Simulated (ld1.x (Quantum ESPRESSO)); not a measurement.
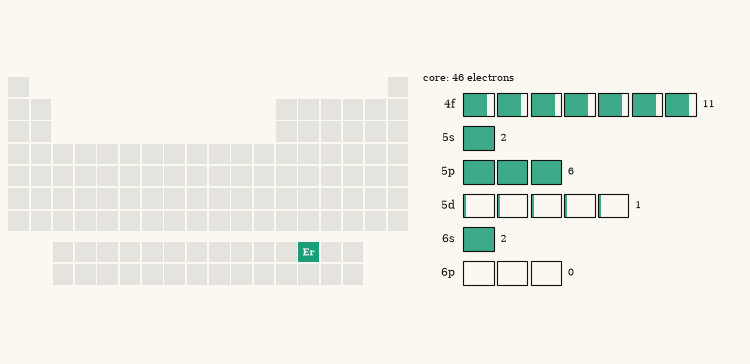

Figure 1. Left, the place of erbium in the periodic table; right, the valence shells of the reference configuration: a box for each of the 2l + 1 orbitals, shaded by the share of the shell that is filled, with the electron count at the right.

Pseudopotential generation for Er (part 1 of 2)

Erbium (Er, Z = 68), core [Kr] 4d10, reference valence 4f11 5s2 5p6 5d1 6s2 6p0, valence charge 22. Computed at this level: TM potential, LDA (PZ), scalar-relativistic, made with ld1.x (Quantum ESPRESSO) 7.5.

Log:
```
     Program LD1 v.7.5
     --------------------------- All-electron run ----------------------------

     Er
     scalar relativistic calculation

     atomic number is 68.00
     dft =PZ   lsd =0 sic =0 latt =0  beta=0.20 tr2=1.0E-14
     Exchange-correlation= PZ
                           (   1   1   0   0   0   0   0)
     mesh =1267 r(mesh) = 100.03222 a.u. xmin = -7.00 dx = 0.01250
     1 Ry =  13.60569312 eV, c = 137.03599908

     n l     nl                  e(Ry)          e(Ha)          e(eV)
     1 0     1S 1( 2.00)     -4213.8347     -2106.9174    -57332.1422
     2 0     2S 1( 2.00)      -708.4325      -354.2162     -9638.7147
     2 1     2P 1( 6.00)      -626.8751      -313.4376     -8529.0704
     3 0     3S 1( 2.00)      -159.1543       -79.5772     -2165.4046
     3 1     3P 1( 6.00)      -134.3491       -67.1745     -1827.9121
     4 0     4S 1( 2.00)       -31.7933       -15.8967      -432.5704
     4 1     4P 1( 6.00)       -23.6217       -11.8109      -321.3899
     3 2     3D 1(10.00)      -103.2411       -51.6206     -1404.6671
     5 0     5S 1( 2.00)        -4.1267        -2.0633       -56.1464
     5 1     5P 1( 6.00)        -2.1953        -1.0977       -29.8692
     4 2     4D 1(10.00)       -12.6744        -6.3372      -172.4440
     4 3     4F 1(11.00)        -0.7110        -0.3555        -9.6739
     5 2     5D 1( 1.00)        -0.1658        -0.0829        -2.2557
     6 0     6S 1( 2.00)        -0.3354        -0.1677        -4.5630
     6 1     6P 1( 0.00)        -0.1023        -0.0512        -1.3920

     final scf error:  1.9E-15 reached in  26 iterations

     Etot =  -26155.870710 Ry,  -13077.935355 Ha, -355868.750245 eV

     Ekin =   28354.554153 Ry,   14177.277076 Ha,  385783.362441 eV
     Encl =  -64179.573543 Ry,  -32089.786772 Ha, -873207.582393 eV
     Eh   =   10207.108343 Ry,    5103.554172 Ha,  138874.783791 eV
     Exc  =    -537.959663 Ry,    -268.979831 Ha,   -7319.314084 eV

     normalization and overlap integrals

     s(1S/1S) =  1.000000  <r> =   0.0204  <r2> =    0.0006  r(max) =   0.0128
     s(2S/2S) =  1.000000  <r> =   0.0865  <r2> =    0.0088  r(max) =   0.0728
     s(2P/2P) =  1.000000  <r> =   0.0767  <r2> =    0.0072  r(max) =   0.0596
     s(3S/3S) =  1.000000  <r> =   0.2256  <r2> =    0.0581  r(max) =   0.2081
     s(3P/3P) =  1.000000  <r> =   0.2247  <r2> =    0.0585  r(max) =   0.2030
     s(4S/4S) =  1.000000  <r> =   0.5079  <r2> =    0.2914  r(max) =   0.4750
     s(4P/4P) =  1.000000  <r> =   0.5386  <r2> =    0.3302  r(max) =   0.4931
     s(3D/3D) =  1.000000  <r> =   0.2039  <r2> =    0.0488  r(max) =   0.1662
     s(5S/5S) =  1.000000  <r> =   1.2349  <r2> =    1.7179  r(max) =   1.0975
     s(5P/5P) =  1.000000  <r> =   1.4618  <r2> =    2.4353  r(max) =   1.2592
     s(4D/4D) =  1.000000  <r> =   0.5822  <r2> =    0.3935  r(max) =   0.5120
     s(4F/4F) =  1.000000  <r> =   0.7763  <r2> =    0.7999  r(max) =   0.5056
     s(5D/5D) =  1.000000  <r> =   2.8356  <r2> =   10.1209  r(max) =   1.9022
     s(6S/6S) =  1.000000  <r> =   3.7489  <r2> =   16.0183  r(max) =   3.1361
     s(6P/6P) =  1.000000  <r> =   5.3917  <r2> =   33.6253  r(max) =   4.3951

     ------------------------ End of All-electron run ------------------------

     --------------------- Generating NC pseudopotential ---------------------

      Generating local pot.: lloc=0, matching radius rcloc =   1.7000

      Computing core charge for nlcc:

       r > 0.80 : true rho core
       r < 0.80 : rho core = a sin(br)/r    a=  37.52  b=   3.33

      Integrated core pseudo-charge :  13.72

      Wfc   5P  rcut= 2.025  Using Troullier-Martins method

      Wfc   5D  rcut= 2.873  Using Troullier-Martins method

      Wfc   4F  rcut= 1.139  Using Troullier-Martins method

     ------------------- End of pseudopotential generation -------------------

     --------------------------- All-electron run ----------------------------

     Er
     scalar relativistic calculation

     atomic number is 68.00
     dft =PZ   lsd =0 sic =0 latt =0  beta=0.20 tr2=1.0E-14
     Exchange-correlation= PZ
                           (   1   1   0   0   0   0   0)
     mesh =1267 r(mesh) = 100.03222 a.u. xmin = -7.00 dx = 0.01250
     1 Ry =  13.60569312 eV, c = 137.03599908

     n l     nl                  e(Ry)          e(Ha)          e(eV)
     1 0     1S 1( 2.00)     -4213.8347     -2106.9174    -57332.1422
     2 0     2S 1( 2.00)      -708.4325      -354.2162     -9638.7147
     2 1     2P 1( 6.00)      -626.8751      -313.4376     -8529.0704
     3 0     3S 1( 2.00)      -159.1543       -79.5772     -2165.4046
     3 1     3P 1( 6.00)      -134.3491       -67.1745     -1827.9121
     4 0     4S 1( 2.00)       -31.7933       -15.8967      -432.5704
     4 1     4P 1( 6.00)       -23.6217       -11.8109      -321.3899
     3 2     3D 1(10.00)      -103.2411       -51.6206     -1404.6671
     5 0     5S 1( 2.00)        -4.1267        -2.0633       -56.1464
     5 1     5P 1( 6.00)        -2.1953        -1.0977       -29.8692
     4 2     4D 1(10.00)       -12.6744        -6.3372      -172.4440
     4 3     4F 1(11.00)        -0.7110        -0.3555        -9.6739
     5 2     5D 1( 1.00)        -0.1658        -0.0829        -2.2557
     6 0     6S 1( 2.00)        -0.3354        -0.1677        -4.5630
     6 1     6P 1( 0.00)        -0.1023        -0.0512        -1.3920

     final scf error:  1.9E-15 reached in  26 iterations

     Etot =  -26155.870710 Ry,  -13077.935355 Ha, -355868.750245 eV

     Ekin =   28354.554153 Ry,   14177.277076 Ha,  385783.362441 eV
     Encl =  -64179.573543 Ry,  -32089.786772 Ha, -873207.582393 eV
     Eh   =   10207.108343 Ry,    5103.554172 Ha,  138874.783791 eV
     Exc  =    -537.959663 Ry,    -268.979831 Ha,   -7319.314084 eV

     normalization and overlap integrals

     s(1S/1S) =  1.000000  <r> =   0.0204  <r2> =    0.0006  r(max) =   0.0128
     s(2S/2S) =  1.000000  <r> =   0.0865  <r2> =    0.0088  r(max) =   0.0728
     s(2P/2P) =  1.000000  <r> =   0.0767  <r2> =    0.0072  r(max) =   0.0596
     s(3S/3S) =  1.000000  <r> =   0.2256  <r2> =    0.0581  r(max) =   0.2081
     s(3P/3P) =  1.000000  <r> =   0.2247  <r2> =    0.0585  r(max) =   0.2030
     s(4S/4S) =  1.000000  <r> =   0.5079  <r2> =    0.2914  r(max) =   0.4750
     s(4P/4P) =  1.000000  <r> =   0.5386  <r2> =    0.3302  r(max) =   0.4931
     s(3D/3D) =  1.000000  <r> =   0.2039  <r2> =    0.0488  r(max) =   0.1662
     s(5S/5S) =  1.000000  <r> =   1.2349  <r2> =    1.7179  r(max) =   1.0975
     s(5P/5P) =  1.000000  <r> =   1.4618  <r2> =    2.4353  r(max) =   1.2592
     s(4D/4D) =  1.000000  <r> =   0.5822  <r2> =    0.3935  r(max) =   0.5120
     s(4F/4F) =  1.000000  <r> =   0.7763  <r2> =    0.7999  r(max) =   0.5056
     s(5D/5D) =  1.000000  <r> =   2.8356  <r2> =   10.1209  r(max) =   1.9022
     s(6S/6S) =  1.000000  <r> =   3.7489  <r2> =   16.0183  r(max) =   3.1361
     s(6P/6P) =  1.000000  <r> =   5.3917  <r2> =   33.6253  r(max) =   4.3951

     ------------------------ End of All-electron run ------------------------

     Computing logarithmic derivative in   3.15586

       Warning: n=4, l=3 expected 0 nodes, found 1
       Setting wfc to zero for this iteration
       (This warning will only be printed once per wavefunction)

     Computing logarithmic derivative in   3.15586
     Computing the partial wave expansion
       no projector for channel:   0
     R is outside the sphere for l=    1 j= 0.00
     R is outside the sphere for l=    2 j= 0.00
     R is outside the sphere for l=    3 j= 0.00

     ---------------------- Testing the pseudopotential ----------------------

     Er
     scalar relativistic calculation

     atomic number is 68.00   valence charge is 22.00
     dft =PZ   lsd =0 sic =0 latt =0  beta=0.20 tr2=1.0E-14
     mesh =1267 r(mesh) = 100.03222 xmin = -7.00 dx = 0.01250

     n l     nl             e AE (Ry)        e PS (Ry)    De AE-PS (Ry)
     4 3     4F   1(11.00)       -0.71102       -0.71101       -0.00001
     1 0     5S   1( 2.00)       -4.12669       -4.12669        0.00000
     2 1     5P   1( 6.00)       -2.19535       -2.19535        0.00000
     3 2     5D   1( 1.00)       -0.16579       -0.16579        0.00000
     2 0     6S   1( 2.00)       -0.33537       -0.36586        0.03049  !
     3 1     6P   1( 0.00)       -0.10231       -0.10384        0.00153

     eps = 6.4E-15  iter = 17

     Etot =  -26155.870710 Ry,  -13077.935355 Ha, -355868.750245 eV
     Etotps =  -412.645205 Ry,    -206.322602 Ha,   -5614.324028 eV

     Ekin =     430.477498 Ry,     215.238749 Ha,    5856.944740 eV
     Encl =    -759.171285 Ry,    -379.585643 Ha,  -10329.051532 eV
     Ehrt =     359.573895 Ry,     179.786948 Ha,    4892.252076 eV
     Ecxc =     -77.741183 Ry,     -38.870591 Ha,   -1057.722675 eV
     (Ecc =     -29.501335 Ry,     -14.750667 Ha,    -401.386110 eV)
     Epseu=    -365.784131 Ry,    -182.892066 Ha,   -4976.746637 eV

     ---------------------- End of pseudopotential test ----------------------
```

Output of the test run (extracts):
```
     ---------------------- Testing the pseudopotential ----------------------

     Er
     scalar relativistic calculation

     atomic number is 68.00   valence charge is 22.00
     dft =PZ   lsd =0 sic =0 latt =0  beta=0.20 tr2=1.0E-14
     mesh =1267 r(mesh) = 100.03222 xmin = -7.00 dx = 0.01250

     n l     nl             e AE (Ry)        e PS (Ry)    De AE-PS (Ry)
     4 3     4F   1(11.00)       -0.71102       -0.71101       -0.00001
     1 0     5S   1( 2.00)       -4.12669       -4.12669        0.00000
     2 1     5P   1( 6.00)       -2.19535       -2.19535        0.00000
     3 2     5D   1( 1.00)       -0.16579       -0.16579        0.00000
     2 0     6S   1( 2.00)       -0.33537       -0.36586        0.03049  !
     3 1     6P   1( 0.00)       -0.10231       -0.10384        0.00153

     eps = 6.5E-15  iter = 16

     Etot =  -26155.870710 Ry,  -13077.935355 Ha, -355868.750245 eV
     Etotps =  -412.645204 Ry,    -206.322602 Ha,   -5614.324015 eV

     Ekin =     430.477503 Ry,     215.238751 Ha,    5856.944799 eV
     Encl =    -759.171284 Ry,    -379.585642 Ha,  -10329.051522 eV
     Ehrt =     359.573895 Ry,     179.786948 Ha,    4892.252074 eV
     Ecxc =     -77.741183 Ry,     -38.870591 Ha,   -1057.722677 eV
     (Ecc =     -29.501335 Ry,     -14.750667 Ha,    -401.386110 eV)
     Epseu=    -365.784135 Ry,    -182.892067 Ha,   -4976.746689 eV

     ---------------------- End of pseudopotential test ----------------------

     ---------------------- Testing the pseudopotential ----------------------

     Er
     scalar relativistic calculation

     atomic number is 68.00   valence charge is 22.00
     dft =PZ   lsd =0 sic =0 latt =0  beta=0.20 tr2=1.0E-14
     mesh =1267 r(mesh) = 100.03222 xmin = -7.00 dx = 0.01250

     n l     nl             e AE (Ry)        e PS (Ry)    De AE-PS (Ry)
     4 3     4F   1(12.00)       -0.24649       -0.25198        0.00548  !
     1 0     5S   1( 2.00)       -3.82303       -3.83217        0.00914  !
     2 1     5P   1( 6.00)       -1.94933       -1.96214        0.01281  !
     3 2     5D   1( 0.00)       -0.07944       -0.08979        0.01035  !
     2 0     6S   1( 2.00)       -0.29331       -0.31884        0.02553  !
     3 1     6P   1( 0.00)       -0.08701       -0.08993        0.00292

     eps = 8.2E-15  iter = 30

     Etot =  -26156.224843 Ry,  -13078.112421 Ha, -355873.568468 eV
     Etotps =  -412.992403 Ry,    -206.496201 Ha,   -5619.047891 eV
     dEtot_ae =      -0.354133 Ry
     dEtot_ps =      -0.347199 Ry,   Delta E=      -0.006934 Ry

     Ekin =     444.440765 Ry,     222.220382 Ha,    6046.924658 eV
     Encl =    -766.895024 Ry,    -383.447512 Ha,  -10434.138351 eV
     Ehrt =     367.108897 Ry,     183.554448 Ha,    4994.770992 eV
     Ecxc =     -78.573323 Ry,     -39.286662 Ha,   -1069.044522 eV
     (Ecc =     -29.501335 Ry,     -14.750667 Ha,    -401.386110 eV)
     Epseu=    -379.073717 Ry,    -189.536859 Ha,   -5157.560669 eV

     ---------------------- End of pseudopotential test ----------------------

     ---------------------- Testing the pseudopotential ----------------------

     Er
     scalar relativistic calculation

     atomic number is 68.00   valence charge is 22.00
     dft =PZ   lsd =0 sic =0 latt =0  beta=0.20 tr2=1.0E-14
     mesh =1267 r(mesh) = 100.03222 xmin = -7.00 dx = 0.01250

     n l     nl             e AE (Ry)        e PS (Ry)    De AE-PS (Ry)
     4 3     4F   1(12.00)       -0.73665       -0.77249        0.03583  !
     1 0     5S   1( 2.00)       -4.31859       -4.35585        0.03726  !
     2 1     5P   1( 6.00)       -2.44328       -2.48341        0.04012  !
     3 2     5D   1( 0.00)       -0.51046       -0.55207        0.04161  !
     2 0     6S   1( 1.00)       -0.68626       -0.75033        0.06408  !
     3 1     6P   1( 0.00)       -0.41322       -0.45078        0.03756  !

     eps = 9.5E-15  iter = 17

     Etot =  -26155.739420 Ry,  -13077.869710 Ha, -355866.963953 eV
     Etotps =  -412.463177 Ry,    -206.231589 Ha,   -5611.847415 eV
     dEtot_ae =       0.131290 Ry
     dEtot_ps =       0.182027 Ry,   Delta E=      -0.050737 Ry

     Ekin =     445.162524 Ry,     222.581262 Ha,    6056.744695 eV
     Encl =    -755.408092 Ry,    -377.704046 Ha,  -10277.850679 eV
     Ehrt =     355.977484 Ry,     177.988742 Ha,    4843.320402 eV
     Ecxc =     -78.163305 Ry,     -39.081652 Ha,   -1063.465936 eV
     (Ecc =     -29.501335 Ry,     -14.750667 Ha,    -401.386110 eV)
     Epseu=    -380.031789 Ry,    -190.015894 Ha,   -5170.595897 eV

     ---------------------- End of pseudopotential test ----------------------

     ---------------------- Testing the pseudopotential ----------------------

     Er
     scalar relativistic calculation

     atomic number is 68.00   valence charge is 22.00
     dft =PZ   lsd =0 sic =0 latt =0  beta=0.20 tr2=1.0E-14
     mesh =1267 r(mesh) = 100.03222 xmin = -7.00 dx = 0.01250

     n l     nl             e AE (Ry)        e PS (Ry)    De AE-PS (Ry)
     4 3     4F   1(12.00)       -1.30479       -1.37760        0.07281  !
     1 0     5S   1( 2.00)       -4.89437       -4.96272        0.06835  !
     2 1     5P   1( 6.00)       -3.01475       -3.08475        0.07000  !
     3 2     5D   1( 0.00)       -1.00428       -1.09096        0.08668  !
     2 0     6S   1( 0.00)       -1.09439       -1.23606        0.14167  !
     3 1     6P   1( 0.00)       -0.74551       -0.87197        0.12646  !

     eps = 4.1E-15  iter = 14

     Etot =  -26154.845200 Ry,  -13077.422600 Ha, -355854.797475 eV
     Etotps =  -411.473759 Ry,    -205.736880 Ha,   -5598.385695 eV
     dEtot_ae =       1.025510 Ry
     dEtot_ps =       1.171445 Ry,   Delta E=      -0.145935 Ry

     Ekin =     446.185523 Ry,     223.092762 Ha,    6070.663307 eV
     Encl =    -742.050271 Ry,    -371.025135 Ha,  -10096.108269 eV
     Ehrt =     343.586261 Ry,     171.793131 Ha,    4674.729230 eV
     Ecxc =     -77.695629 Ry,     -38.847815 Ha,   -1057.102889 eV
     (Ecc =     -29.501335 Ry,     -14.750667 Ha,    -401.386110 eV)
     Epseu=    -381.499643 Ry,    -190.749822 Ha,   -5190.567073 eV

     ---------------------- End of pseudopotential test ----------------------

     ---------------------- Testing the pseudopotential ----------------------

     Er
     scalar relativistic calculation

     atomic number is 68.00   valence charge is 22.00
     dft =PZ   lsd =0 sic =0 latt =0  beta=0.20 tr2=1.0E-14
     mesh =1267 r(mesh) = 100.03222 xmin = -7.00 dx = 0.01250

     n l     nl             e AE (Ry)        e PS (Ry)    De AE-PS (Ry)
     4 3     4F   1(12.00)       -0.62270       -0.68344        0.06074  !
     1 0     5S   1( 2.00)       -4.19689       -4.25268        0.05579  !
     2 1     5P   1( 6.00)       -2.32823       -2.38449        0.05626  !
     3 2     5D   1( 1.00)       -0.43689       -0.49293        0.05604  !
     2 0     6S   1( 0.00)       -0.63346       -0.71230        0.07885  !
     3 1     6P   1( 0.00)       -0.37632       -0.42938        0.05306  !

     eps = 5.3E-15  iter = 17

     Etot =  -26155.552595 Ry,  -13077.776298 Ha, -355864.422071 eV
     Etotps =  -412.253708 Ry,    -206.126854 Ha,   -5608.997439 eV
     dEtot_ae =       0.318115 Ry
     dEtot_ps =       0.391496 Ry,   Delta E=      -0.073381 Ry

     Ekin =     446.002943 Ry,     223.001471 Ha,    6068.179172 eV
     Encl =    -757.884551 Ry,    -378.942276 Ha,  -10311.544630 eV
     Ehrt =     357.951997 Ry,     178.975999 Ha,    4870.185025 eV
     Ecxc =     -78.242328 Ry,     -39.121164 Ha,   -1064.541104 eV
     (Ecc =     -29.501335 Ry,     -14.750667 Ha,    -401.386110 eV)
     Epseu=    -380.081768 Ry,    -190.040884 Ha,   -5171.275903 eV

     ---------------------- End of pseudopotential test ----------------------

     ---------------------- Testing the pseudopotential ----------------------

     Er
     scalar relativistic calculation

     atomic number is 68.00   valence charge is 22.00
     dft =PZ   lsd =0 sic =0 latt =0  beta=0.20 tr2=1.0E-14
     mesh =1267 r(mesh) = 100.03222 xmin = -7.00 dx = 0.01250

     n l     nl             e AE (Ry)        e PS (Ry)    De AE-PS (Ry)
     4 3     4F   1(13.00)       -0.28516       -0.35133        0.06618  !
     1 0     5S   1( 2.00)       -3.95415       -4.02041        0.06626  !
     2 1     5P   1( 6.00)       -2.12730       -2.19520        0.06790  !
     3 2     5D   1( 0.00)       -0.34733       -0.41962        0.07229  !
     2 0     6S   1( 0.00)       -0.57013       -0.66045        0.09032  !
     3 1     6P   1( 0.00)       -0.33007       -0.40182        0.07175  !

     eps = 5.2E-15  iter = 25

     Etot =  -26155.606494 Ry,  -13077.803247 Ha, -355865.155398 eV
     Etotps =  -412.303349 Ry,    -206.151674 Ha,   -5609.672835 eV
     dEtot_ae =       0.264216 Ry
     dEtot_ps =       0.341855 Ry,   Delta E=      -0.077639 Ry

     Ekin =     454.845385 Ry,     227.422692 Ha,    6188.486724 eV
     Encl =    -763.935086 Ry,    -381.967543 Ha,  -10393.866352 eV
     Ehrt =     363.846351 Ry,     181.923176 Ha,    4950.381800 eV
     Ecxc =     -78.841929 Ry,     -39.420965 Ha,   -1072.699097 eV
     (Ecc =     -29.501335 Ry,     -14.750667 Ha,    -401.386110 eV)
     Epseu=    -388.218069 Ry,    -194.109034 Ha,   -5281.975910 eV

     ---------------------- End of pseudopotential test ----------------------

     ---------------------- Testing the pseudopotential ----------------------

     Er
     scalar relativistic calculation

     atomic number is 68.00   valence charge is 22.00
     dft =PZ   lsd =0 sic =0 latt =0  beta=0.20 tr2=1.0E-14
     mesh =1267 r(mesh) = 100.03222 xmin = -7.00 dx = 0.01250

     n l     nl             e AE (Ry)        e PS (Ry)    De AE-PS (Ry)
     4 3     4F   1(12.00)       -0.20578       -0.21805        0.01227  !
     1 0     5S   1( 2.00)       -3.77671       -3.78754        0.01083  !
     2 1     5P   1( 6.00)       -1.90671       -1.91983        0.01312  !
     3 2     5D   1( 1.00)       -0.06666       -0.07631        0.00966  !
     2 0     6S   1( 1.00)       -0.28680       -0.31315        0.02635  !
     3 1     6P   1( 0.00)       -0.09167       -0.09384        0.00217

     eps = 2.5E-15  iter = 30

     Etot =  -26156.007411 Ry,  -13078.003705 Ha, -355870.610155 eV
     Etotps =  -412.758979 Ry,    -206.379490 Ha,   -5615.872006 eV
     dEtot_ae =      -0.136701 Ry
     dEtot_ps =      -0.113775 Ry,   Delta E=      -0.022926 Ry

     Ekin =     445.169118 Ry,     222.584559 Ha,    6056.834408 eV
     Encl =    -768.009733 Ry,    -384.004867 Ha,  -10449.304745 eV
     Ehrt =     367.904780 Ry,     183.952390 Ha,    5005.599542 eV
     Ecxc =     -78.589964 Ry,     -39.294982 Ha,   -1069.270940 eV
     (Ecc =     -29.501335 Ry,     -14.750667 Ha,    -401.386110 eV)
     Epseu=    -379.233180 Ry,    -189.616590 Ha,   -5159.730271 eV

     ---------------------- End of pseudopotential test ----------------------
```

(Continued in part 2.) Outcome of the run: generated; the pseudo-atom misses its reference levels by up to 0.41 eV (6s, which has no pseudo-wave of its own); ld1.x warns of wrong node counts.

Run time: the run behind this took 3.2 s of wall time on one thread (processor not recorded).
